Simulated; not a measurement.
# WS$_{2}$: single-point calculation

WS$_{2}$ (P-3m1, 3 atoms in the cell), computed with DFT PBE+D3(BJ), scalar-relativistic, plane waves, PAW, no spin polarisation.

The structure was made by a generator, so it may or may not be a known phase. Figures and captions count atoms from 1; the log counts them from 0 in places.

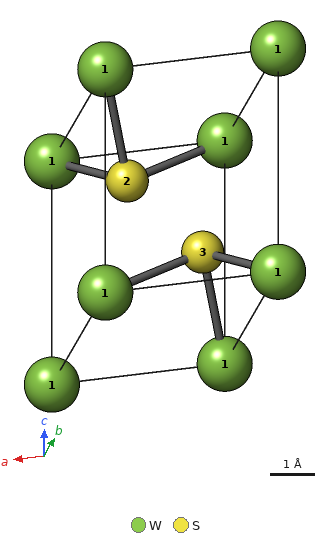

*The structure as given in the input (ball-and-stick view of the cell of the calculation, seen at an oblique angle; atoms are numbered from 1 in the order of the input).*

Results in brief

```json
{"quantity": "outcome", "value": "converged"}
{"quantity": "space group (tolerance 0.01 Å)", "value": "P-3m1 (164)"}
{"quantity": "electrons treated", "value": "26"}
{"quantity": "free energy", "value": "−12187.5540 eV"}
{"quantity": "Fermi energy", "value": "5.067 eV"}
{"quantity": "gap on the k-point mesh", "value": "none (metallic)"}
{"quantity": "pressure", "value": "−24.53 GPa"}
{"quantity": "largest force (length of the vector)", "value": "2.789 eV/Å"}
{"quantity": "hardware", "value": "1 thread of Arm Neoverse V2, 128 GiB of memory available, shared host"}
{"quantity": "wall time", "value": "1.9 s"}
{"quantity": "peak memory", "value": "0.41 GiB"}
```

Remarks

Spin–orbit coupling is left out, which matters for W. The cell is under a tension of 25 GPa at this level, so it is not at its equilibrium volume.

Input
```yaml
crystal:
  lattice:
    - [4.04780424, 0.0, 0.0]
    - [-2.02390212, 3.5055013, 0.0]
    - [0.0, 0.0, 6.09233622]
  atoms:
    - { symbol: W, position: [0.0, 0.0, 0.0] }
    - { symbol: S, position: [0.66666667, 0.33333333, 0.74374886] }
    - { symbol: S, position: [0.33333333, 0.66666667, 0.25625114] }
basis:
  ecutwfc: 420
kpoints:
  mp_grid: { grid: [6, 6, 4] }
hamiltonian:
  xc: pbe
  dispersion: d3bj
scf:
  occupations: { method: gaussian, width: 0.1 }
  lower_state_search: "off"
output:
  forces: true
  stress: true
  eigenvalues: true
```

Launched with:
```bash
dft run input.yaml --threads 1 --pin off --max-ram 2048MiB --backend cpu --events-out ev --progress --plain --runs-dir out
```

Output
```
Engine: dft, aarch64-unknown-linux-gnu
Pseudopotentials: kind: paw
Pseudopotential: W, paw, valence charge 14, recommended cutoff 420 eV (normal), W.paw
Pseudopotential: S, paw, valence charge 6, recommended cutoff 420 eV (normal), S.paw
Functional definition: PBE
  parameter kappa = 0.804
  parameter beta = 0.06672455060314922
  exchange = pbe_x(kappa = kappa, mu = beta*pi^2/3)
  correlation = pbe_c(beta = beta)
Crystal: 3 atoms, lattice volume = 86.448 Å³
Basis set: ecut = 420 eV, 1725 PW (Γ), exchange–correlation on 60×60×90 points (8 copies of the dense FFT grid, shifted against one another)
Bands: 17, of which v1, the nominal top of the filled ones, is band 13 counted from 1 (12 counted from 0)
Symmetry: 12 space group operations
Space group: P-3m1 (ITA 164), of the structure as read, at distance tolerance 4.4e-5 Å
k-points: 24 of 144
Non-local potential: W, projectors of the file, l = 0: 3, l = 1: 2, l = 2: 2, l = 3: 1
Non-local potential: S, projectors of the file, l = 0: 2, l = 1: 2, l = 2: 2
PAW form: soft (Blöchl's): semilocal exchange-correlation on the pseudo side does not see the compensation charge
PAW one-centre angular grid: W, 590 points (default); XC on 64 Gauss nodes
PAW one-centre angular grid: S, 110 points (default); XC on 64 Gauss nodes
Initial density: superposition of atomic densities (neutral atoms: chi_scale 0, normalization atom), corrected by the library's trained network
Initial wavefunctions: pseudopotential atomic-orbital guess
Functional: x = pbe(κ = 0.804, μ = 0.2195149727645171), c = pbe(β = 0.06672455060314922)
SCF iter   1: F=—  HF=-12187.559126 eV  |F-HF|=—  |Δ(HF+E_count)|=         —  Δρ=7.91e-3  dr2=2.99e-2  ethr=1.77e-3  ⟨swp⟩=5.2  Hψ=2114  notcnv=0
preconditioner: auto → LDOS  [metal: Δε(μ)=0.048 eV  Ē_g=5.754 eV  σ=0.100 eV  W_gap=0.25  n_scr=22 (ndim 8)  ℏωp=16.9 eV  f_vac=0.041  D(μ)=3.93/eV (n_scr^D=34)  β→1.0]
SCF iter   2: F=—  HF=-12187.562671 eV  |F-HF|=—  |Δ(HF+E_count)|=   3.55e-3  Δρ=8.46e-3  dr2=3.97e-2  ethr=1.15e-4  ⟨swp⟩=2.0  Hψ=974  notcnv=0
SCF iter   3: F=—  HF=-12187.554083 eV  |F-HF|=—  |Δ(HF+E_count)|=   8.59e-3  Δρ=6.27e-4  dr2=3.18e-4  ethr=1.15e-4  ⟨swp⟩=2.3  Hψ=677  notcnv=0
SCF iter   4: F=—  HF=-12187.554051 eV  |F-HF|=—  |Δ(HF+E_count)|=   3.21e-5  Δρ=1.68e-4  dr2=5.26e-5  ethr=1.22e-6  ⟨swp⟩=2.0  Hψ=575  notcnv=0
SCF iter   5: F=—  HF=-12187.553975 eV  |F-HF|=—  |Δ(HF+E_count)|=   7.64e-5  Δρ=6.11e-5  dr2=6.89e-6  ethr=2.02e-7  ⟨swp⟩=2.0  Hψ=566  notcnv=0
SCF iter   6: F=—  HF=-12187.553974 eV  |F-HF|=—  |Δ(HF+E_count)|=   5.91e-7  Δρ=2.42e-5  dr2=5.35e-7  ethr=2.65e-8  ⟨swp⟩=1.5  Hψ=504  notcnv=0
SCF iter   7: F=-12187.553974 eV  HF=-12187.553974 eV  |F-HF|=4.50e-9  |Δ(HF+E_count)|=   2.53e-8  Δρ=3.86e-6  dr2=1.41e-8  ethr=3.85e-10  ⟨swp⟩=5.8  Hψ=1736  notcnv=0
SCF 1 converged in 7 iterations: F = -12187.553974 eV  dr2 = 1.41e-8
  greatest PAW one-centre occupation: 1.000 electrons in one spin orbital (limit 2), on the W atom at site 0 (counted from 0), in its partial waves of l = 0
```

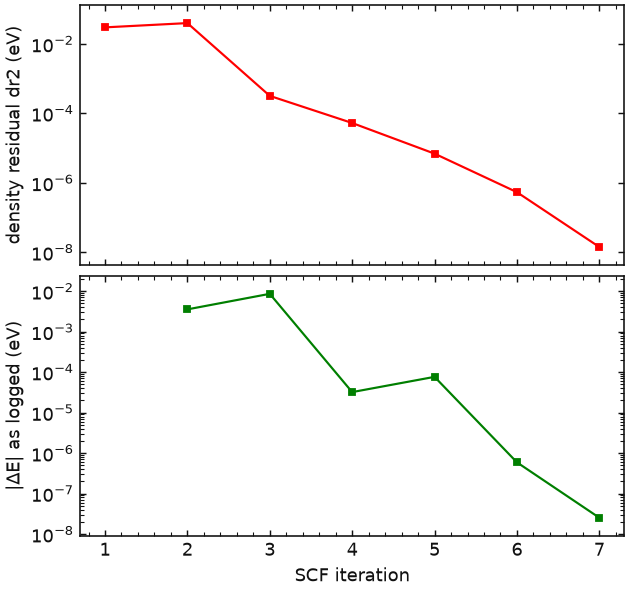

*Convergence of the self-consistent field: density residual dr2 and size of the energy change against the SCF iteration.*

The residual falls almost steadily, with no more than small rises.

```
SCF converged after 7 iterations
Free energy (F): -12187.553974 eV
Harris-Foulkes:  -12187.553974 eV  (|F-HF|=4.50e-9)
Internal energy: -12187.532452 eV  (E = F + TS)
E sigma→0 (E₀):  -12187.543213 eV
Entropy (-TS):   -0.021522 eV (-7.174 meV/atom)
Fermi energy:    5.067426 eV
--- Per-component energies (eV) ---
  E_band       = -336.572424
  E_kinetic    = 638.233957
  E_local      = -1814.747937  (includes V_loc(G=0)·N_el)
  E_nonlocal   = 58.478649
  E_hartree    = 656.794468
  E_xc         = -449.376143
  E_vxc        = -397.934997  (∫ρ·V_xc dr)
  E_paw        = -9762.186712  (= ΣΔE_a)
  E_vpaw       = -134.187752  (= ΣTr[D̂ρ^β])
  E_aug_tail   = -0.000053  (compensation charges beyond the density's cutoff)
  E_ewald      = -1513.858075
  E_disp       = -0.870605  (pairwise vdW)
  E_smearing   = -0.021522  (= −TS)
  E_closure    = -0.000000  (closes the sum)
  Σ components = -12187.553974   (vs F -12187.553974, Δ=0.00e0)
--- Forces (eV/Å), atoms counted from 1 ---
  atom   1  W      0.00000000     0.00000000     0.00000000
  atom   2  S      0.00000000    -0.00000000     2.78932691
  atom   3  S     -0.00000000     0.00000000    -2.78932691
  max |Σ_I F_I| component: 9.25e-18 eV/Å
--- Stress (GPa, compression-positive) ---
      -27.863000      -0.000000      -0.000000
       -0.000000     -27.863000      -0.000000
       -0.000000       0.000000     -17.854184
  P = ⅓ Tr σ = -24.5267 GPa (-245.267 kbar)
--- Band table (eV; the first three rows and the last of 24) ---
  k-point 0: bands = ["-70.2249", "-34.3545", "-34.3545", "-34.1437", "-7.5801", "-6.6234", "0.6262", "1.9245", "1.9245", "4.0760", "4.0760", "4.4822", "4.6631", "4.6631", "5.1449", "7.1448", "7.1448"]
  k-point 1: bands = ["-70.2249", "-34.3545", "-34.3545", "-34.1437", "-7.4889", "-6.7523", "0.9349", "1.9465", "1.9465", "3.7905", "4.0000", "4.0000", "4.6546", "4.6546", "5.1665", "7.2703", "7.2703"]
  k-point 2: bands = ["-70.2249", "-34.3545", "-34.3545", "-34.1437", "-7.3506", "-6.9272", "1.3783", "1.9695", "1.9695", "3.0809", "3.9266", "3.9266", "4.6456", "4.6456", "5.1697", "7.3972", "7.3972"]
  k-point 23: bands = ["-70.2246", "-34.3655", "-34.3655", "-34.1412", "-6.7407", "-6.7407", "1.2210", "1.5354", "1.5354", "2.5596", "2.7352", "2.7352", "5.0891", "5.4150", "5.4150", "7.4421", "7.4421"]
```

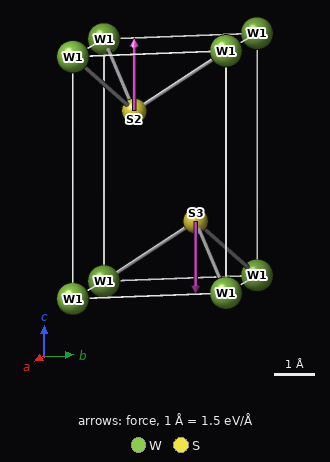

*Forces on the atoms as pink arrows (ball-and-stick view of the cell of the calculation, seen slightly off an axis; atoms are numbered from 1 in the order of the input).*

The largest act on S2, S3 (2.79 eV/Å). The geometry is not a stationary point of this energy.

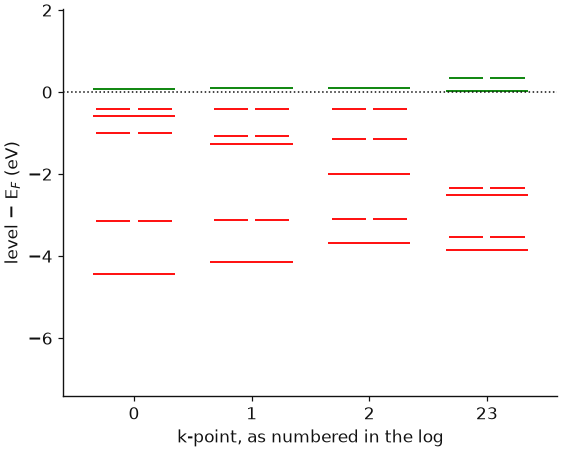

*Kohn–Sham levels near the Fermi level (dotted) at the few k-points that the log prints; levels within 0.02 eV of each other stand side by side.*

The system is metallic on the full mesh.
